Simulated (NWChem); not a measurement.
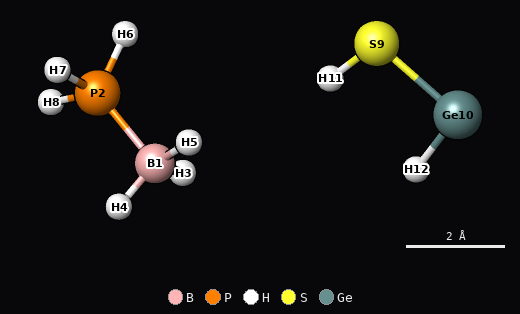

Figure 1. The input geometry (ball-and-stick view, seen on its broad side; atoms are numbered from 1 in the order of the input). Sticks mark near contacts. Bond lengths as drawn: B–H 1.21 Å, B–P 1.91 Å, Ge–H 1.59 Å, Ge–S 2.23 Å, H–P 1.41 Å and H–S 1.34 Å.

# Run report: GeBPH₈S, single-point calculation (part 1 of 2)

GeBPH₈S, computed with SVWN5/STO-3G, RKS (NWChem 7.3.0).

**Input**
```
start mymol
memory stack 880 mb heap 220 mb global 1100 mb
charge 0

geometry units angstrom noautosym nocenter noautoz
  B       -0.567630       0.234340      -0.907030
  P        0.422380      -0.174460       0.674670
  H       -1.704920       0.350240      -0.513130
  H       -0.379320      -0.723060      -1.621020
  H       -0.067020       1.261340      -1.302930
  H        0.407280       0.762840       1.725780
  H        1.811580      -0.373160       0.554080
  H        0.077680      -1.338060       1.389580
  S       -1.636610       5.256480      -0.090880
  Ge      -3.176250       5.962340      -1.534230
  H       -1.946360       3.951860      -0.031810
  H       -3.818580       4.514250      -1.715570
end

basis spherical bse
  * library STO-3G
end

dft
  xc slater vwn_5
  grid fine
  convergence energy 1e-08
  maxiter 100
  mulliken
  noprint "final vectors analysis"
end

task dft energy
```

Run on 1 thread of Intel Xeon (Emerald Rapids), 16 GiB of memory available, shared host.

Run as:
```bash
nwchem mymol.nw > mymol.out
```

**Output**
```
Northwest Computational Chemistry Package (NWChem) 7.3.0
             --------------------------------------------------------

           Job information
           ---------------

    nwchem branch   = 7.3.0
    use scalapack   = T
    input           = mymol.nw
    prefix          = mymol.
    data base       = ./mymol.db
    status          = startup
    nproc           =        1

           Memory information
           ------------------

    heap     =     28835838 doubles =      220.0 Mbytes
    stack    =    115343355 doubles =      880.0 Mbytes
    global   =    144179200 doubles =     1100.0 Mbytes (distinct from heap & stack)
    total    =    288358393 doubles =     2200.0 Mbytes
    verify   = yes
    hardfail = no

           Directory information
           ---------------------

  0 permanent = .
  0 scratch   = .

                                NWChem Input Module
                                -------------------

 Scaling coordinates for geometry "geometry" by  1.889725989
 (inverse scale =  0.529177249)

                             Geometry "geometry" -> ""
                             -------------------------

 Output coordinates in angstroms (scale by  1.889725989 to convert to a.u.)

  No.       Tag          Charge          X              Y              Z
 ---- ---------------- ---------- -------------- -------------- --------------
    1 B                    5.0000    -0.56763000     0.23434000    -0.90703000
    2 P                   15.0000     0.42238000    -0.17446000     0.67467000
    3 H                    1.0000    -1.70492000     0.35024000    -0.51313000
    4 H                    1.0000    -0.37932000    -0.72306000    -1.62102000
    5 H                    1.0000    -0.06702000     1.26134000    -1.30293000
    6 H                    1.0000     0.40728000     0.76284000     1.72578000
    7 H                    1.0000     1.81158000    -0.37316000     0.55408000
    8 H                    1.0000     0.07768000    -1.33806000     1.38958000
    9 S                   16.0000    -1.63661000     5.25648000    -0.09088000
   10 Ge                  32.0000    -3.17625000     5.96234000    -1.53423000
   11 H                    1.0000    -1.94636000     3.95186000    -0.03181000
   12 H                    1.0000    -3.81858000     4.51425000    -1.71557000

      Atomic Mass
      -----------

      B                 11.009310
      P                 30.973760
      H                  1.007825
      S                 31.972070
      Ge                73.921900

 Effective nuclear repulsion energy (a.u.)     313.6612582566

            Nuclear Dipole moment (a.u.)
            ----------------------------
        X                 Y               Z
 ---------------- ---------------- ----------------
  -245.5658670996   532.6374301480   -87.8336324698

            XYZ format geometry
            -------------------
    12
 geometry
 B                    -0.56763000     0.23434000    -0.90703000
 P                     0.42238000    -0.17446000     0.67467000
 H                    -1.70492000     0.35024000    -0.51313000
 H                    -0.37932000    -0.72306000    -1.62102000
 H                    -0.06702000     1.26134000    -1.30293000
 H                     0.40728000     0.76284000     1.72578000
 H                     1.81158000    -0.37316000     0.55408000
 H                     0.07768000    -1.33806000     1.38958000
 S                    -1.63661000     5.25648000    -0.09088000
 Ge                   -3.17625000     5.96234000    -1.53423000
 H                    -1.94636000     3.95186000    -0.03181000
 H                    -3.81858000     4.51425000    -1.71557000

 ==============================================================================
                                internuclear distances
 ------------------------------------------------------------------------------
       center one      |      center two      | atomic units |  angstroms
 ------------------------------------------------------------------------------
    2 P                |   1 B                |     3.60983  |     1.91024
    3 H                |   1 B                |     2.28494  |     1.20914
    4 H                |   1 B                |     2.28482  |     1.20907
    5 H                |   1 B                |     2.28499  |     1.20916
    6 H                |   2 P                |     2.66149  |     1.40840
    7 H                |   2 P                |     2.66170  |     1.40851
    8 H                |   2 P                |     2.66168  |     1.40850
   10 Ge               |   9 S                |     4.20522  |     2.22531
   11 H                |   9 S                |     2.53637  |     1.34219
   12 H                |  10 Ge               |     3.01317  |     1.59450
 ------------------------------------------------------------------------------
                         number of included internuclear distances:         10
 ==============================================================================

 ==============================================================================
                                 internuclear angles
 ------------------------------------------------------------------------------
        center 1       |       center 2       |       center 3       |  degrees
 ------------------------------------------------------------------------------
    2 P                |   1 B                |   3 H                |   103.78
    2 P                |   1 B                |   4 H                |   103.81
    2 P                |   1 B                |   5 H                |   103.79
    3 H                |   1 B                |   4 H                |   114.50
    3 H                |   1 B                |   5 H                |   114.50
    4 H                |   1 B                |   5 H                |   114.50
    1 B                |   2 P                |   6 H                |   118.03
    1 B                |   2 P                |   7 H                |   118.06
    1 B                |   2 P                |   8 H                |   118.05
    6 H                |   2 P                |   7 H                |    99.69
    6 H                |   2 P                |   8 H                |    99.69
    7 H                |   2 P                |   8 H                |    99.69
   10 Ge               |   9 S                |  11 H                |   100.21
    9 S                |  10 Ge               |  12 H                |    93.69
 ------------------------------------------------------------------------------
                            number of included internuclear angles:         14
 ==============================================================================

 Summary of "ao basis" -> "" (spherical)
 ------------------------------------------------------------------------------
       Tag                 Description            Shells   Functions and Types
 ---------------- ------------------------------  ------  ---------------------
 *                           STO-3G                   on all atoms

                                 NWChem DFT Module
                                 -----------------

                      Basis "ao basis" -> "ao basis" (spherical)
                      -----
  [basis functions not shown]

 Summary of "ao basis" -> "ao basis" (spherical)
 ------------------------------------------------------------------------------
       Tag                 Description            Shells   Functions and Types
 ---------------- ------------------------------  ------  ---------------------
 B                           STO-3G                  3        5   2s1p
 P                           STO-3G                  5        9   3s2p
 H                           STO-3G                  1        1   1s
 S                           STO-3G                  5        9   3s2p
 Ge                          STO-3G                  8       18   4s3p1d

 Summary of "ao basis" -> "ao basis" (spherical)
 ------------------------------------------------------------------------------
       Tag                 Description            Shells   Functions and Types
 ---------------- ------------------------------  ------  ---------------------
 B                           STO-3G                  3        5   2s1p
 P                           STO-3G                  5        9   3s2p
 H                           STO-3G                  1        1   1s
 S                           STO-3G                  5        9   3s2p
 Ge                          STO-3G                  8       18   4s3p1d

  Caching 1-el integrals
  itol2e modified to match energy
  convergence criterion.
  tol_rho modified to match energy
  convergence criterion.

            General Information
            -------------------
          SCF calculation type: DFT
          Wavefunction type:  closed shell.
          No. of atoms     :    12
          No. of electrons :    76
           Alpha electrons :    38
            Beta electrons :    38
          Charge           :     0
          Spin multiplicity:     1
          Use of symmetry is: off; symmetry adaption is: off
          Maximum number of iterations: 100
          AO basis - number of functions:    49
                     number of shells:    29
          Convergence on energy requested:  1.00D-08
          Convergence on density requested:  1.00D-05
          Convergence on gradient requested:  5.00D-04

              XC Information
              --------------
                        Slater Exchange Functional  1.000 local
                      VWN V Correlation Functional  1.000 local

             Grid Information
             ----------------
          Grid used for XC integration:  fine
          Radial quadrature: Mura-Knowles
          Angular quadrature: Lebedev.
          Tag              B.-S. Rad. Rad. Pts. Rad. Cut. Ang. Pts.
          ---              ---------- --------- --------- ---------
          B                   0.85       70          14.0       590
          P                   1.00      123          13.0       770
          H                   0.35       60          13.0       590
          S                   1.00      123          13.0       770
          Ge                  1.25      140          14.0       974
          Grid pruning is: on
          Number of quadrature shells:   936
          Spatial weights used:  Erf1
```

Cost: the NWChem run behind this (12 atoms in its input) took 36 s of wall time on one thread of Intel Xeon Platinum 8559C (Emerald Rapids). The machine was shared, so the time is rough.
